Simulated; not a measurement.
# r2SCAN/aug-cc-pVDZ run of ZnH2O (SMILES [OH][ZnH])

Aim: the energy change on altering one bond length of ZnH2O at r2SCAN/aug-cc-pVDZ, from 2 runs. 

The results are computed with an electronic-structure code.

25 further runs of the same task are left out: 25 set aside as unsound or not needed. Runs told in other sessions of the task aren't counted.

### 1 The structure to begin with

ZnH2O: 4 atoms, total charge 0, spin state singlet. As SMILES, `[OH][ZnH]`. Geometry: relaxed at PBE0-D4/def2-TZVP.

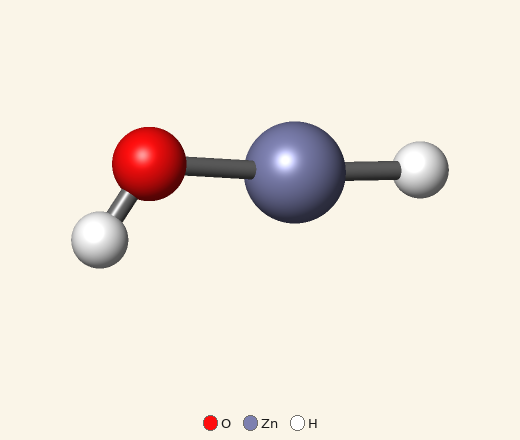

The structure, seen from a chosen angle (oxygen red, zinc blue, hydrogen white).

### 2 A single-point energy at r2SCAN/aug-cc-pVDZ

Contents of run.yaml:

```yaml
basis:
  gaussian: {orbitals: aug-cc-pVDZ}
crystal:
  periodic: [false, false, false]
  atoms:
    - {symbol: O, position_ang: [0.383200, -0.976300, 0.546000]}
    - {symbol: Zn, position_ang: [0.072800, 0.593300, -0.221100]}
    - {symbol: H, position_ang: [-0.305200, -1.640400, 0.498600]}
    - {symbol: H, position_ang: [-0.095300, 1.963200, -0.843900]}
hamiltonian: {xc: r2scan}
accuracy: high
output: {orbitals: {seedname: orbitals}}
```

Command:

```sh
$ dft run run.yaml --threads 1 --pin off --max-ram 2610MiB --events-out events.jsonl --progress --plain --runs-dir runs
```

The program printed:

```text
Warning: RAYON_NUM_THREADS=1 ignored (pool sized by the plan → 1); use --threads N
Functional definition: r2SCAN
  name "r2SCAN"
  parameter k0 = 0.174
  parameter k1 = 0.065
  parameter a1 = 4.9479
  exchange = r2scan_x(k0 = k0, k1 = k1, a1 = a1)
  correlation = r2scan_c
1976 factors; integrals over basis functions are off by at most 4.1e-9 eV
mean field evaluation 1: about -50491.1500 eV, gradient 7.5e1 eV
mean field evaluation 2: about -50390.2907 eV, gradient 2.1e2 eV
mean field evaluation 4: about -50498.6997 eV, gradient 3.2e1 eV
mean field evaluation 8: about -50499.7485 eV, gradient 3.5e-1 eV
mean field evaluation 16: about -50499.7487 eV, gradient 1.3e-5 eV
mean field -50499.74873695 eV, -1855.8315361239 hartree, gradient 3.1e-8 eV, S^2 0.000000; 0 other end points of the search recorded, 0 dependent functions left out
reference -50499.74873808 eV, -1855.8315361654 hartree; 20, 20 occupied and 80, 80 virtual orbitals, 1976 factors
Total energy: -50499.74873808 eV, -1855.8315361654 hartree
```

It took 15 s on 1 thread of Arm Neoverse V2, shared host; peak memory 0.3 GiB.

### 3 The distorted shape, same level

Contents of in.yaml:

```yaml
crystal:
  periodic: [false, false, false]
  atoms:
    - symbol: O
      position_ang: [0.933890, -0.445049, 0.583918]
    - symbol: Zn
      position_ang: [0.623490, 1.124551, -0.183182]
    - symbol: H
      position_ang: [-0.305200, -1.640400, 0.498600]
    - symbol: H
      position_ang: [0.455390, 2.494451, -0.805982]
basis:
  gaussian: {orbitals: aug-cc-pVDZ}
hamiltonian: {xc: r2scan}
accuracy: high
output: {orbitals: {seedname: orbitals}}
```

Command:

```sh
$ dft run in.yaml --threads 1 --pin off --max-ram 2610MiB --events-out events.jsonl --progress --plain --runs-dir runs
```

The program printed, shortened:

```text
Warning: RAYON_NUM_THREADS=1 ignored (pool sized by the plan → 1); use --threads N
[... 7 set-up lines as earlier in the session ...]
2003 factors; integrals over basis functions are off by at most 4.4e-9 eV
mean field evaluation 1: about -50484.1373 eV, gradient 8.0e1 eV
mean field evaluation 2: about -50342.4908 eV, gradient 2.0e2 eV
mean field evaluation 4: about -50495.2184 eV, gradient 1.8e1 eV
mean field evaluation 8: about -50495.9025 eV, gradient 8.8e-1 eV
mean field evaluation 16: about -50495.9027 eV, gradient 4.9e-5 eV
mean field -50495.90266077 eV, -1855.6901954311 hartree, gradient 5.9e-8 eV, S^2 0.000000; 0 other end points of the search recorded, 0 dependent functions left out
reference -50495.90266208 eV, -1855.6901954792 hartree; 20, 20 occupied and 80, 80 virtual orbitals, 2003 factors
Total energy: -50495.90266208 eV, -1855.6901954792 hartree
```

It took 16 s on 1 thread of Arm Neoverse V2, shared host; peak memory 0.3 GiB.

### 4 What came out

Level: r2SCAN/aug-cc-pVDZ.

| quantity | value |
| --- | --- |
| first shape: total energy | -1855.83154 Eh |
| first shape: HOMO energy | -6.99 eV |
| first shape: LUMO energy | -0.90 eV |
| first shape: HOMO–LUMO gap | 6.08 eV |
| distorted shape: total energy | -1855.69020 Eh |
| distorted shape: HOMO energy | -6.73 eV |
| distorted shape: LUMO energy | -4.30 eV |
| distorted shape: HOMO–LUMO gap | 2.43 eV |
| energy change with the O1–H3 bond stretched from 0.958 to 1.724 Å | 3.846 eV |

In words: One bond (distorted shape) is far stretched, which a spin-restricted single reference describes badly; a broken-symmetry solution may lie lower. With the O1–H3 bond stretched from 0.958 to 1.724 Å the energy rises by 3.85 eV (89 kcal/mol). The first shape isn't relaxed at this level, so the change isn't measured from a minimum. A restricted reference can't describe the breaking bond well at this length.
